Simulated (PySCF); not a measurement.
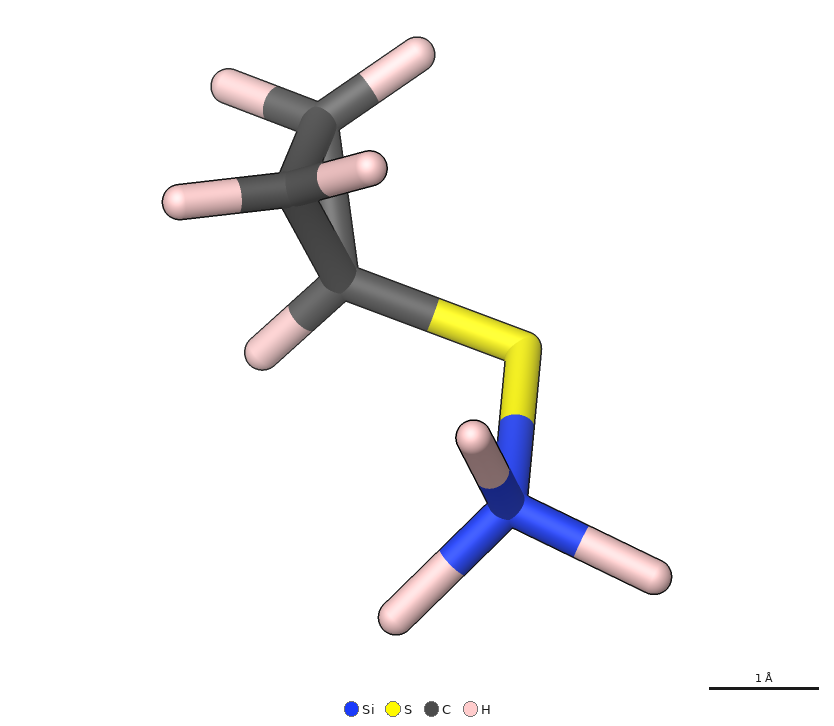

Rendered structure (stick style).

Count the atoms of each element.

C₃H₈SSi, 13 atoms: 3 carbon, 8 hydrogen, 1 sulfur and 1 silicon.

Name some functional groups or characteristic bonds that it holds.

Among them: Si–H bond.

Give the symmetry (Schoenflies symbol).

C1.

How many bonds of each kind are drawn?

5 C–H, 3 C–C, 3 Si–H, 1 S–Si, 1 C–S.

Describe its rings.

Independent rings (smallest set): 1 of 3 members.

More results for the same structure follow; atom numbers are the same in all pictures, views and colours differ. The geometry was computed by an optimisation with PBE0-D3(BJ)/def2-SVP. No frequency run is at hand to confirm it as a minimum.

Shape

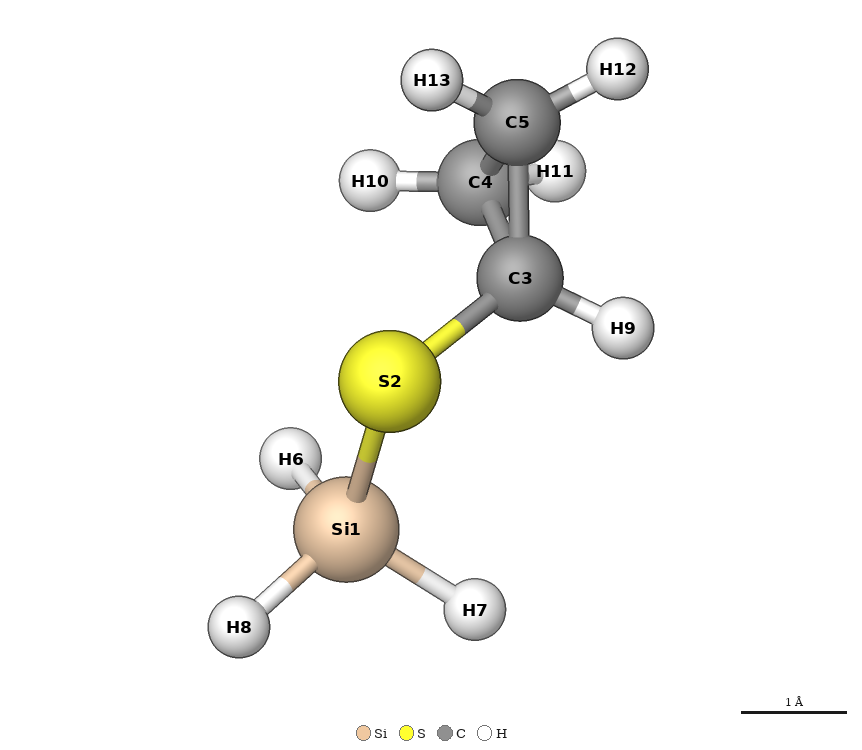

No frequency run is at hand to confirm it as a minimum.

Describe the coordination of atom 2.

S2 has 2 neighbours (Si1 at 2.14, C3 at 1.80 Å); the arrangement is bent.

How are the neighbours of atom 1 arranged?

Si1 has 4 neighbours (S2 at 2.14, H6 at 1.49, H7 at 1.49, H8 at 1.49 Å); the arrangement is tetrahedral.

What is the dihedral angle Si1–S2–C3–C4?

71° in size, that is gauche.

NMR shielding

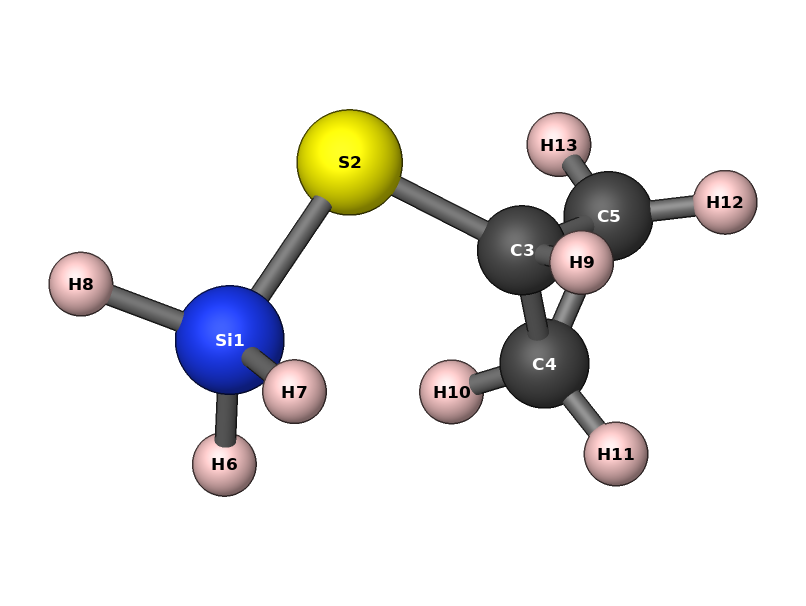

No frequency run is at hand to confirm it as a minimum. Level of theory: GIAO BP86/pcSseg-1 NMR shielding, non-relativistic, gas phase (PySCF 2.14.0). Principal shieldings σ11 ≤ σ22 ≤ σ33, span Ω = σ33 − σ11, skew κ = 3(σiso − σ22)/Ω.

Give the shielding tensors of the S atoms.

| atom | σ11 | σ22 | σ33 | σiso | Ω | κ |
| --- | --- | --- | --- | --- | --- | --- |
| S2 | 413.1 | 524.9 | 864.9 | 601.0 | 451.8 | 0.51 |

Shieldings and span in ppm.

Ring current

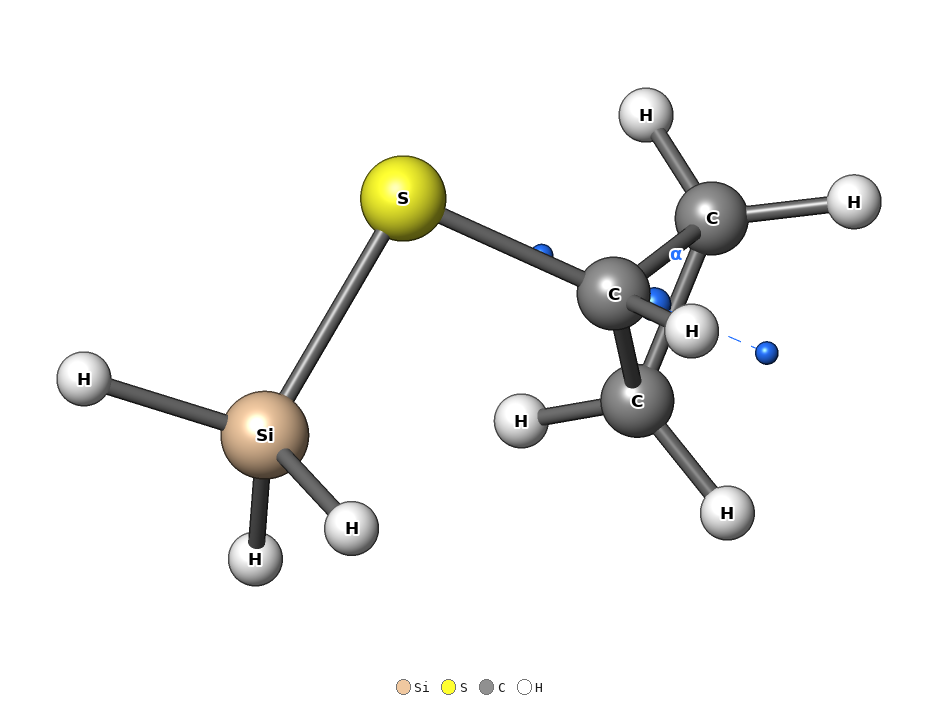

The small points mark where nucleus-independent chemical shifts (NICS) were computed: at the centre of each lettered ring and 1 Å above and below it. No frequency run is at hand to confirm it as a minimum. Properties computed with GIAO OPBE/pcSseg-1 NMR shielding, non-relativistic, gas phase (PySCF 2.14.0).

Give NICS(0), NICS(1) and the out-of-plane component NICS(1)zz for each ring (means of the two sides).

| ring | members | NICS(0) | NICS(1) | NICS(1)zz |
| --- | --- | --- | --- | --- |
| α | C3 | −43.5 | −8.4 | −21.5 |

Values in ppm.

Dipole moment

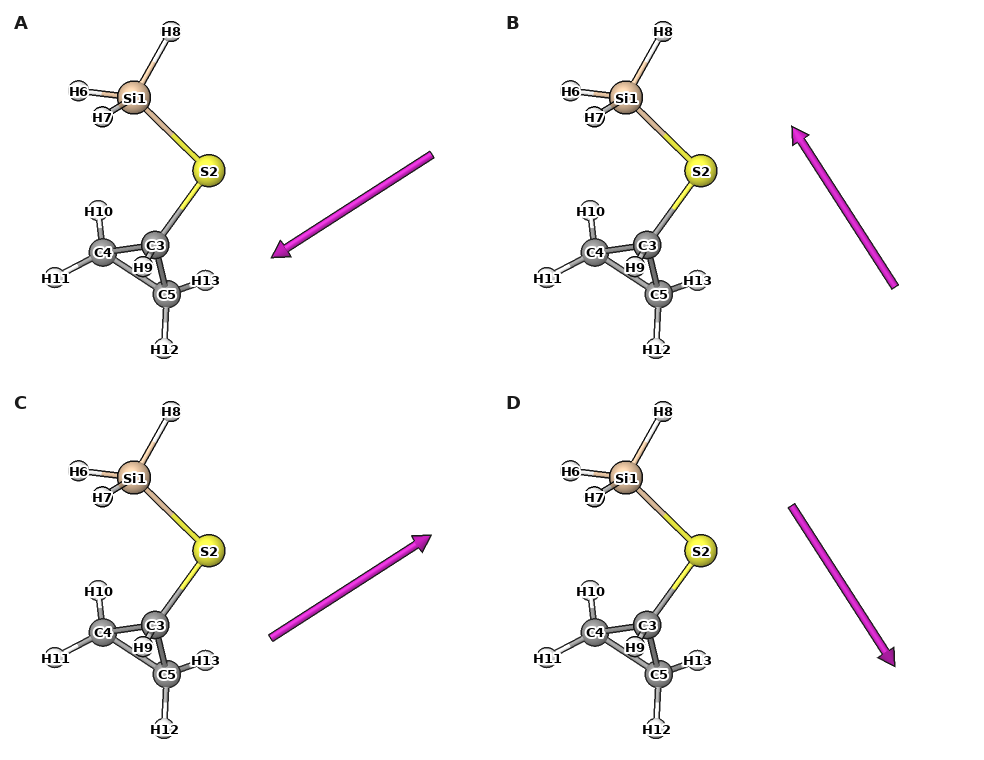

The same molecule four times, each with an arrow. No frequency run is at hand to confirm it as a minimum. Properties computed with BP86/pcSseg-1, gas phase (PySCF 2.14.0).

Which arrow points along the dipole moment, from the negative to the positive end?

A. The dipole moment is 1.59 D; it points from the side of H8 to the side of H11 (the outermost atoms at the two ends).

Wall time of the runs with 13 atoms in the input: OPBE/pcSseg-1 NMR shielding, 26 s; BP86/pcSseg-1 NMR shielding, 27 s; PBE0-D3(BJ)/def2-SVP geometry optimisation, 51 s. They ran on one thread of Arm Neoverse N1. The times give a sense of scale, and aren't a controlled comparison. The hosts were shared with other jobs.
